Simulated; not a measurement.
# From PBE to G0W0: ZrSe2/ZrSe2 (1T bilayer), part 2 of 2

Aim: the quasiparticle gap of ZrSe2/ZrSe2 (1T bilayer), starting from PBE.

PBE, then G0W0 on it, plane waves, PAW. Known limits of the many-body steps: finite bands, screening cutoff and k mesh; no spin-orbit coupling in G0W0.

So far. Step 3 (The PBE band structure): Over mesh and path the gap is 0.288 eV, from k = Γ to k = (0.500, 0.000, 0.000). The least direct gap found is 1.064 eV, at k = Γ.

## Step 4: G0W0 on the 6×6×1 mesh

G0W0 replaces the xc potential by a self-energy built once from the orbitals of the start. Levels are corrected in the window of bands that the input names, at points of the mesh.

This step: G0W0 on PBE, plane waves, PAW; PAW set soft_1.

input.yaml

```yaml
crystal:
  lattice:
    - [3.7578087134, 0.0, 0.0]
    - [-1.8789043567, 3.2543578084, 0.0]
    - [0.0, 0.0, 42.8]
  atoms:
    - { symbol: Zr, position: [0.0, 0.0, 0.4226033834] }
    - { symbol: Se, position: [0.3333333333, 0.6666666667, 0.4596277667] }
    - { symbol: Se, position: [0.6666666667, 0.3333333333, 0.3854074656] }
    - { symbol: Zr, position: [0.6666666667, 0.3333333333, 0.5773966166] }
    - { symbol: Se, position: [0.0, 0.0, 0.6145925344] }
    - { symbol: Se, position: [0.3333333333, 0.6666666667, 0.5403722333] }
  periodic: [true, true, false]
kpoints:
  mp_grid: { grid: [6, 6, 1] }
hamiltonian:
  xc: pbe
  pseudopotentials: { kind: paw, paw: { folder: soft_1 } }
scf:
  occupations: { method: fixed }
  convergence: { dr2_threshold: 1.0e-10 }
gw:
  n_empty_bands: 771
  ecut_chi: 75.0
  qp_bands: [v2, c2]
  qp_kpoints: band_edges
  screening: { model: contour_deformation }
```

On the command line:

```bash
dft run input.yaml --threads 4 --pin off --max-ram 17510MiB --backend cpu --events-out ev --progress --plain --runs-dir out
```

Numbers of over 12 decimals in the logs are rounded to 6 here.

Output:

```text
[...]
Crystal: 6 atoms, lattice volume = 523.412 Å³
Basis set: ecut = 420 eV, 10283 PW (Γ)
Bands: 53, of which v1, the nominal top of the filled ones, is band 44 counted from 1 (43 counted from 0)
Symmetry: 12 space group operations
[...]
k-points: 7 of 36
[...]
SCF iter   1: F=—  HF=-30253.073051 eV  |F-HF|=—  |Δ(HF+E_count)|=         —  Δρ=2.05e-2  dr2=3.38e0  ethr=3.10e-3  ⟨swp⟩=6.7  Hψ=1380  notcnv=0  defer=47
[...]
SCF iter  12: F=-30252.121712 eV  HF=-30252.121712 eV  |F-HF|=1.16e-10  |Δ(HF+E_count)|=   1.62e-9  Δρ=1.27e-7  dr2=9.21e-11  ethr=1.00e-12  ⟨swp⟩=19.3  Hψ=2258  notcnv=0
SCF 1 converged in 12 iterations: F = -30252.121712 eV  dr2 = 9.21e-11
[...]
G₀W₀ screening: q 1/7
[... further progress lines ...]
SCF converged after 12 iterations
Free energy (F): -30252.121712 eV
[...]
Internal energy: -30252.121712 eV  (E = F + TS)
E sigma→0 (E₀):  -30252.121712 eV
Fermi energy:    -5.524822 eV
[...]
--- Band table (eV; the first three rows and the last of 7) ---
  k-point 0: bands = [... 40 lower, -5.6124, -5.6124, -5.5248, -5.5248, -4.4606, -4.4606, -4.4600, -4.4600, ... 5 higher]
  k-point 1: bands = [... 40 lower, -6.6756, -6.2808, -6.2146, -5.9759, -4.5480, -4.4882, -3.7190, -3.6857, ... 5 higher]
  k-point 2: bands = [... 40 lower, -7.0188, -6.6838, -6.6106, -6.5272, -5.0396, -4.9002, -3.1215, -3.0935, ... 5 higher]
  k-point 6: bands = [... 40 lower, -7.7376, -7.6129, -7.6129, -7.2797, -3.6733, -3.6733, -3.2764, -3.1506, ... 5 higher]
--- G₀W₀: contour deformation, 8 samples at zero and on the imaginary axis and 2 off it, 36 q-points, 771 empty bands' worth ---
  eigenvalues of the whole cell's RPA ε∞ on this k-mesh (on a slab, of 1 + 4πα/V) = 1.2505, 7.4908, 7.4908; static W/v taken at q = 0 is 0.294094
  gw.qp_kpoints: band_edges: 4 of 7 stored k-points solved, in 1 pass; an edge of the gap read off the rows below is read off those points alone
    valence top: of the k-points left out ik 4 came nearest to being solved in a further pass, in band 44 (counted from 1, as in the quasiparticle table): it holds the edge there only if its correction is more favourable than any solved in that band by at least 0.661 eV; those differ by 0.095 eV
    conduction bottom: of the k-points left out ik 5 came nearest to being solved in a further pass, in band 45 (counted from 1, as in the quasiparticle table): it holds the edge there only if its correction is more favourable than any solved in that band by at least 0.862 eV; those differ by 0.139 eV
    ik  band        ε_KS         Σx   Σc(E_QP)       V_xc       Z   E_QP_lin       E_QP  E_QP is
     0    43     -5.5248   -17.4822     1.4379   -15.7508  0.7068    -5.8226    -5.8183  root
     0    44     -5.5248   -17.4822     1.4379   -15.7508  0.7068    -5.8226    -5.8183  root
     0    45     -4.4606   -10.5606    -4.8526   -15.9470  0.6872    -3.9079    -3.9268  root
     0    46     -4.4606   -10.5606    -4.8526   -15.9470  0.6872    -3.9079    -3.9268  root
     1    43     -6.2146   -16.7876     1.2367   -15.2818  0.6974    -6.4874    -6.4836  root
     1    44     -5.9759   -16.9623     1.6858   -14.9472  0.6996    -6.3109    -6.3051  root
     1    45     -4.5480   -10.3271    -4.5654   -15.3596  0.6901    -4.0676    -4.0809  root
     1    46     -4.4882   -10.3934    -4.5917   -15.4595  0.6890    -3.9995    -4.0137  root
     2    43     -6.6106   -17.1701     1.7559   -15.0644  0.6909    -6.9672    -6.9603  root
     2    44     -6.5272   -17.1153     1.8445   -14.9470  0.6875    -6.8573    -6.8509  root
     2    45     -5.0396    -9.9525    -4.2235   -14.5861  0.6994    -4.6201    -4.6296  root
     2    46     -4.9002   -10.2118    -4.2280   -14.8648  0.6956    -4.4645    -4.4752  root
     3    43     -6.6723   -17.3727     2.0235   -14.9556  0.6898    -7.0756    -7.0660  root
     3    44     -6.5857   -17.4445     1.9837   -15.0728  0.6930    -6.9828    -6.9737  root
     3    45     -5.2364   -10.0754    -4.0418   -14.5117  0.7008    -4.8338    -4.8419  root
     3    46     -5.0692   -10.4597    -4.0312   -14.9057  0.6971    -4.6444    -4.6543  root
```

It took 16 min on 4 threads of Arm Neoverse V1, shared host; peak memory 7 GiB; 62 min of CPU time.

This step gave:

- bands summed: 815
- plane waves in the screening matrix: 799
- q-points in the mesh: 36
- G0W0 gap over the corrected points: 0.9763 eV
- k of the valence top: 0, 0, 0
- k of the conduction bottom: 0, -0.5, 0
- starting gap on the mesh: 0.2884 eV
- Z at the valence top: 0.7068
- Z at the conduction bottom: 0.7008
- least direct G0W0 gap over the corrected points: 1.891 eV

Over 4 of 7 irreducible mesh points the G0W0 gap is 0.976 eV, from k = Γ to k = (0.000, -0.500, 0.000). The PBE gap of this run on the mesh is 0.288 eV. The two states that bound the G0W0 gap lie that far apart at the start, so the correction of the gap is 0.976 − 0.288 = +0.688 eV. The start of this run differs from the step before in occupations.

Labels follow the order of the start: v1 is the top filled band, c1 the lowest empty one; levels that stay degenerate share a row, the window can cut a multiplet, doubted levels are not marked in this list, bands outside the window were not corrected, and the list may be a part of the corrected levels. Levels before and after the correction, in eV, zero at the valence-band top of each column:

```
           conduction bottom  valence top
Kohn-Sham               0.29         0.00
     G0W0               0.98         0.00
```

```
                   level  occupation  energy (eV)
Kohn-Sham        Γ v2-v1           2        0.000
Kohn-Sham        Γ c1-c2           0        1.064
Kohn-Sham  (0 -0.5 0) v2           2       -1.148
Kohn-Sham  (0 -0.5 0) v1           2       -1.061
Kohn-Sham  (0 -0.5 0) c1           0        0.288
Kohn-Sham  (0 -0.5 0) c2           0        0.456
     G0W0        Γ v2-v1           2        0.000
     G0W0        Γ c1-c2           0        1.891
     G0W0  (0 -0.5 0) v2           2       -1.248
     G0W0  (0 -0.5 0) v1           2       -1.155
     G0W0  (0 -0.5 0) c1           0        0.976
     G0W0  (0 -0.5 0) c2           0        1.164
```

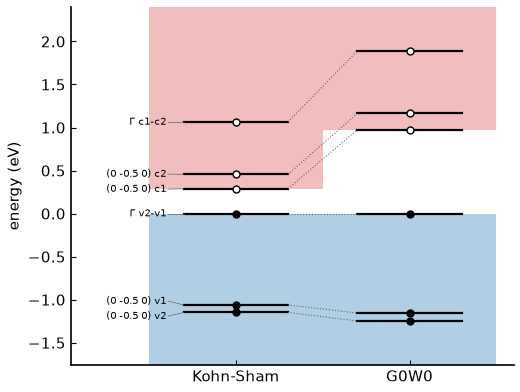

Levels before and after the correction. Shaded: valence and conduction bands. Filled marks are occupied levels, open marks empty ones.

The parts of the quasiparticle energy for the two states that bound the G0W0 gap, in eV on the run's own scale (QP = start + Σx + Σc − Vxc, with Σc at the quasiparticle energy):

```
             edge                       k  band   start       Σx      Σc      Vxc      Z      QP
      valence top                       Γ    43  −5.525  −17.482   1.438  −15.751  0.707  −5.818
conduction bottom  (0.000, -0.500, 0.000)    45  −5.236  −10.075  −4.042  −14.512  0.701  −4.842
```

## Step 5: Spin-orbit coupling in PBE

This run has two-component orbitals with spin-orbit coupling.

This step: DFT, PBE with spin-orbit coupling, plane waves, PAW; PAW set soft_1.

input.yaml, as its differences from that of step 4:

```diff
@@ -15,13 +15,21 @@
   mp_grid: { grid: [6, 6, 1] }
+  band_path:
+    path: [[0.0, 0.0, 0.0], [0.5, 0.0, 0.0], [0.3333333333, 0.3333333333, 0.0]]
+    npoints: 1
 hamiltonian:
   xc: pbe
-  pseudopotentials: { kind: paw, paw: { folder: soft_1 } }
+  pseudopotentials: { kind: paw_fr, paw: { folder: soft_1 } }
 scf:
-  occupations: { method: fixed }
-  convergence: { dr2_threshold: 1.0e-10 }
-gw:
-  n_empty_bands: 771
-  ecut_chi: 75.0
-  qp_bands: [v2, c2]
-  qp_kpoints: band_edges
-  screening: { model: contour_deformation }
+  occupations: { method: fermi_dirac, width: 0.02 }
+  n_extra_bands: 12
+magnetization:
+  noncollinear: true
+  spin_orbit: true
+output:
+  eigenvalues: true
+  forces: true
+  stress: true
+  write_density: true
+  write_potential: true
+  elf: true
+  volumetric_format: npy
```

Output:

```text
[...]
non-collinear run that drives no moment, with spin-orbit: no starting moment large enough to seed its density (crystal.atoms[].spin), no starting occupations that ask for one, no magnetisation constraint and no magnetic field, so the semilocal B_xc is pinned to zero
Crystal: 6 atoms, lattice volume = 523.412 Å³
Basis set: ecut = 420 eV, 10283 PW (Γ), exchange–correlation on 54×54×576 points (8 copies of the dense FFT grid, shifted against one another)
Bands: 100, of which v1, the nominal top of the filled ones, is band 88 counted from 1 (87 counted from 0)
Symmetry: 12 space group operations + 12 with time reversal
[...]
k-points: 7 of 36
Projection manifold: j_resolved (fully-relativistic pseudo-atomic orbitals)
[...]
SCF iter   1: F=—  HF=-30255.436428 eV  |F-HF|=—  |Δ(HF+E_count)|=         —  Δρ=2.05e-2  dr2=3.38e0  dr2_m=0.00e0 (ungated)  ethr=3.10e-3  |M|=0.00e0 ∫|m|=0.00e0 μB  |m|>n=0.0e0 m-floor=0.0e0 τ_xc=0.0e0  β_m=0.30  ⟨swp⟩=10.7  Hψ=2133  notcnv=0
[...]
spin=Noncollinear: Resta preconditioning applied to the charge; magnetization (m_x, m_y, m_z) channels mix plain (no charge-response kernel on spin).
SCF iter   2: F=—  HF=-30254.730908 eV  |F-HF|=—  |Δ(HF+E_count)|=   7.06e-1  Δρ=1.21e-2  dr2=1.04e0  dr2_m=0.00e0 (ungated)  ethr=3.10e-3  |M|=0.00e0 ∫|m|=0.00e0 μB  |m|>n=0.0e0 m-floor=0.0e0 τ_xc=0.0e0  β_m=0.45  ⟨swp⟩=2.9  Hψ=531  notcnv=0  defer=44
[...]
site 0: m = (+0.0000, +0.0000, +0.0000) μB, |m| = 0.0000 μB  (R = 1.11 Å)
  site 1: m = (+0.0000, +0.0000, +0.0000) μB, |m| = 0.0000 μB  (R = 1.11 Å)
  site 2: m = (+0.0000, +0.0000, +0.0000) μB, |m| = 0.0000 μB  (R = 1.11 Å)
  site 3: m = (+0.0000, +0.0000, +0.0000) μB, |m| = 0.0000 μB  (R = 1.11 Å)
  site 4: m = (+0.0000, +0.0000, +0.0000) μB, |m| = 0.0000 μB  (R = 1.11 Å)
  site 5: m = (+0.0000, +0.0000, +0.0000) μB, |m| = 0.0000 μB  (R = 1.11 Å)
Free energy (F): -30254.492408 eV
[...]
Internal energy: -30254.491823 eV  (E = F + TS)
E sigma→0 (E₀):  -30254.492115 eV
Entropy (-TS):   -0.000586 eV (-0.098 meV/atom)
Fermi energy:    -5.309055 eV
[...]
--- Forces (eV/Å), atoms counted from 1 ---
  atom   1  Zr    -0.00000000    -0.00000000    -0.05449387
  atom   2  Se     0.00000000    -0.00000000    -0.00458303
  atom   3  Se    -0.00000000     0.00000000    -0.09956771
  atom   4  Zr     0.00000000     0.00000000     0.05449387
  atom   5  Se     0.00000000    -0.00000000     0.09956771
  atom   6  Se     0.00000000     0.00000000     0.00458303
  max |Σ_I F_I| component: 1.82e-17 eV/Å
--- 2D stress c σ (N/m, compression-positive) ---
        2.594855       0.000000       0.000000
        0.000000       2.594855       0.000000
        0.000000       0.000000       0.000000
  P = ½ c Tr σ = 2.5949 N/m
--- Band table (eV; the first three rows and the last of 7) ---
  k-point 0: bands = [... 84 lower, -5.4541, -5.4541, -5.3642, -5.3642, -4.4633, -4.4633, -4.4589, -4.4589, ... 8 higher]
  k-point 1: bands = [... 84 lower, -6.1838, -6.1838, -5.9334, -5.9334, -4.5434, -4.5434, -4.4839, -4.4839, ... 8 higher]
  k-point 2: bands = [... 84 lower, -6.5855, -6.5855, -6.4598, -6.4598, -5.0343, -5.0343, -4.8953, -4.8953, ... 8 higher]
  k-point 6: bands = [... 84 lower, -7.5808, -7.5808, -7.2701, -7.2701, -3.6700, -3.6700, -3.6697, -3.6697, ... 8 higher]
[key lines of the parts left out:]
SCF converged after 10 iterations
Magnetization: |M| = 0.0000 μB,  M = (+0.0000, +0.0000, +0.0000) μB
```

It took 51 s on 4 threads; peak memory 3.2 GiB; 3.3 min of CPU time.

Numbers from this step:

| Property | Result |
| --- | --- |
| gap | 0.1329 eV |
| valence top at | Γ |
| conduction bottom at | M |
| least direct gap | 0.9009 eV |
| cell height | 42.80 Å |
| thickness between outer atoms | 9.809 Å |
| ionisation potential (top face) | 5.364 eV |
| electron affinity (top face) | 5.231 eV |

Over mesh and listed points the gap is 0.133 eV, from k = Γ to k = (0.500, 0.000, 0.000). The least direct gap found is 0.901 eV, at k = Γ. PBE+SOC against PBE: 0.133 − 0.288 = −0.155 eV, with the same mesh, set of files (read in its fully relativistic form for the spin-orbit run) and cutoff, and both edges at the same k points. The spin-orbit run sees mesh and listed points alone, so its gap is an upper bound: the coupling can move an edge off these points, and the change over the zone, its sign included where it is small, is not known. The program's warnings for this run: xc potential rough in thin density.

## Step 6: The runs together

Each gap is the least one over the points named; times are wall times on shared hosts, not benchmarks. A G0W0 time includes the run's own self-consistent start. Runs with listed points see these and the mesh alone, so an edge that moves elsewhere is missed. Rows marked * are further runs, not shown as steps, whose inputs differ from the G0W0 step on the same start in the columns given; solver thresholds can differ too. Symmetry makes (0.500, 0.000, 0.000) and (0.000, -0.500, 0.000) one point.

```
    level   mesh       files, cutoff  bands summed, screening                          points  gap (eV)  valence top       conduction bottom  least direct gap (eV)     time
      PBE  6×6×1  soft_1 PAW, 420 eV                        -                   mesh and path     0.288            Γ   (0.500, 0.000, 0.000)                  1.064    9.4 s
  PBE+SOC  6×6×1  soft_1 PAW, 420 eV                        -          mesh and listed points     0.133            Γ   (0.500, 0.000, 0.000)                  0.901     51 s
G0W0@PBE*  6×6×1  soft_1 PAW, 420 eV               356, 41 eV  4 of 7 irreducible mesh points     0.882            Γ  (0.000, -0.500, 0.000)                  1.816  2.8 min
 G0W0@PBE  6×6×1  soft_1 PAW, 420 eV               815, 75 eV  4 of 7 irreducible mesh points     0.976            Γ  (0.000, -0.500, 0.000)                  1.891   16 min
```

## Step 7: Results

| Quantity | Value |
| --- | --- |
| PBE gap over mesh and path | 0.288 eV, from k = Γ to k = (0.500, 0.000, 0.000) |
| G0W0@PBE gap over 4 of 7 irreducible mesh points | 0.976 eV, from k = Γ to k = (0.000, -0.500, 0.000) |
| PBE+SOC gap over mesh and listed points | 0.133 eV |
| GW settings | 6×6×1 mesh, 771 empty bands, screening to 75 eV, PAW set soft_1 files |
| known limits | finite bands, screening cutoff and k mesh; no spin-orbit coupling in G0W0 |

Over 4 of 7 irreducible mesh points the G0W0 gap is 0.976 eV, from k = Γ to k = (0.000, -0.500, 0.000). The PBE gap of this run on the mesh is 0.288 eV. The two states that bound the G0W0 gap lie that far apart at the start, so the correction of the gap is 0.976 − 0.288 = +0.688 eV. The valence state moves by −5.818 − (−5.525) = −0.293 eV and the conduction state by −4.842 − (−5.236) = +0.394 eV, on the run's own scale; with 356 bands the edge states move by +0.009 and +0.603 eV, so the split between the edges depends on the bands and cutoff. Both edges that PBE shows over mesh and path lie at k points where levels were corrected. Levels at other points were not corrected, so a lower G0W0 gap elsewhere in the zone is not ruled out. From 356 bands and 41 eV to 815 bands and 75 eV the gap moves by 0.976 − 0.882 = +0.094 eV; bands and screening cutoff rise together, so their parts are not told apart. Two runs can't test a law of convergence, so the limit is not known. PBE+SOC against PBE: 0.133 − 0.288 = −0.155 eV, with the same mesh, set of files (read in its fully relativistic form for the spin-orbit run) and cutoff, and both edges at the same k points. The spin-orbit run sees mesh and listed points alone, so its gap is an upper bound: the coupling can move an edge off these points, and the change over the zone, its sign included where it is small, is not known. What spin-orbit coupling does to the G0W0 levels was not computed, so no sum with the G0W0 gap is formed. The G0W0 runs are scalar-relativistic. No pair of G0W0 runs that differ in the mesh alone is shown (6×6×1 is a supercell whose nearest images lie 23 Å apart), so the error from the mesh is not known here. G0W0 is shown with one set of atomic data (soft_1 PAW), so the error from the files is not known here.

[Paths, hosts, dates, memory and timing lines, banners, echoed tables and standing remarks are left out of the program output.]

[Logs are printed without paths, hosts, clocks, repeated set-up lines and the standing remarks that a program may print on its own settings, such as how far it seeks lower states.]

[Runs of the session that timed out or met a known fault of the program may be left out.]

[Cells called generated may have been cut or substituted from an entry of the Crystallography Open Database or the Materials Project.]

[Hosts, paths, dates, database ids (printed as entryN), source tags and the programs' standing remarks are cut or masked in the printed files.]
